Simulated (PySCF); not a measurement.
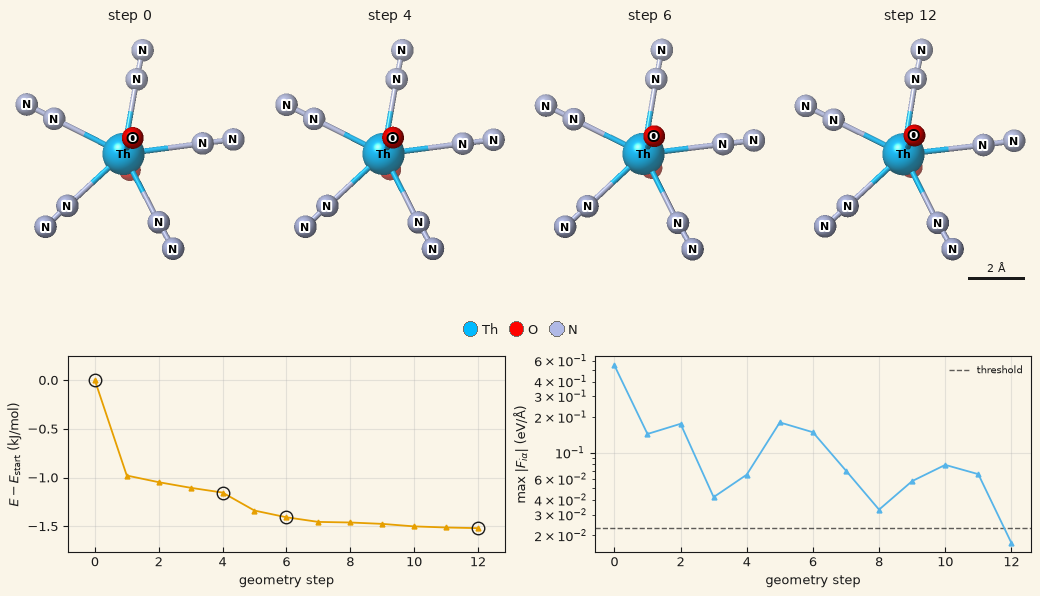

Frames of a relaxation of ThN₁₀O₂, marked on the history of the run. A ball-and-stick model, seen from a free direction.

The start is a saddle point found before, displaced along its imaginary mode.

Theory: RKS BP86, Th Stuttgart RSC 1997 with ECP60, O def2-SVP, N def2-SVP; non-relativistic Hamiltonian with scalar-relativistic core potentials; density fitting (PySCF).

The input:
```
mol = gto.M(atom='''
Th     0.02583    -0.01352    -0.00000
O     -0.22149     0.11594     1.93294
O     -0.22149     0.11594    -1.93294
N      2.83329    -0.01495    -0.00000
N      3.94944    -0.00353    -0.00000
N      0.90678     2.68804    -0.00000
N      1.22794     3.75508    -0.00000
N     -2.29432     1.67274     0.00000
N     -3.19638     2.32370     0.00000
N     -2.27873    -1.69120     0.00000
N     -3.19255    -2.32782     0.00000
N      0.89708    -2.68819     0.00000
N      1.22549    -3.75473     0.00000''',
    basis={'Th': 'Stuttgart RSC 1997', 'O': 'def2-SVP', 'N': 'def2-SVP'},
    ecp={'Th': 'Stuttgart RSC 1997'},
    charge=0, spin=0)
mf = dft.RKS(mol, xc='B88,P86')
mf.grids.atom_grid = (50, 194)  # f atoms: at least (60, 302), unpruned
mf = mf.density_fit()  # Th AutoAux, O def2-universal-JKFIT, N def2-universal-JKFIT
mf.conv_tol = 1e-08; mf.max_cycle = 55
mf.kernel(dm0)
# quasi-Newton relaxation in Cartesian coordinates to a largest gradient under 0.00045 Eh/bohr, steps kept in the point group
```

Command:
```bash
OMP_NUM_THREADS=4 python run.py
```

### What happens along the run?

The largest moves after the best rigid fit, 0.12 Å, are those of O2 and O3. Largest moves by element: O 0.12 Å, N 0.07 Å, Th 0.01 Å. Among the contacts that change: Th1–N6 2.842 → 2.865 Å, Th1–N8 2.868 → 2.891 Å, Th1–O2 1.953 → 1.934 Å, Th1–N12 2.813 → 2.803 Å. The energy falls by 1.52 kJ/mol in 12 geometry steps. Largest force component: 0.55 eV/Å at the start, 0.017 eV/Å at the end. The run took 3.8 min on 4 threads of Arm Neoverse V1, with other jobs on the host, peak memory 4.6 GiB. From step 0 to 4: O atoms move most (0.03 Å), energy −1.15 kJ/mol. From step 4 to 6: O atoms move most (0.07 Å), energy −0.25 kJ/mol. From step 6 to 12: N8 moves most (0.04 Å), energy −0.11 kJ/mol.

```json
{"step": "0", "E − E(0), kJ/mol": "0.00", "largest force component, eV/Å": "0.5481"}
{"step": "1", "E − E(0), kJ/mol": "-0.98", "largest force component, eV/Å": "0.1442"}
{"step": "2", "E − E(0), kJ/mol": "-1.05", "largest force component, eV/Å": "0.1757"}
{"step": "3", "E − E(0), kJ/mol": "-1.10", "largest force component, eV/Å": "0.0422"}
{"step": "4", "E − E(0), kJ/mol": "-1.15", "largest force component, eV/Å": "0.0653"}
{"step": "5", "E − E(0), kJ/mol": "-1.34", "largest force component, eV/Å": "0.1806"}
{"step": "6", "E − E(0), kJ/mol": "-1.41", "largest force component, eV/Å": "0.1491"}
{"step": "7", "E − E(0), kJ/mol": "-1.45", "largest force component, eV/Å": "0.0706"}
{"step": "8", "E − E(0), kJ/mol": "-1.46", "largest force component, eV/Å": "0.0331"}
{"step": "9", "E − E(0), kJ/mol": "-1.48", "largest force component, eV/Å": "0.0576"}
{"step": "10", "E − E(0), kJ/mol": "-1.50", "largest force component, eV/Å": "0.0790"}
{"step": "11", "E − E(0), kJ/mol": "-1.51", "largest force component, eV/Å": "0.0659"}
{"step": "12", "E − E(0), kJ/mol": "-1.52", "largest force component, eV/Å": "0.0173"}
```
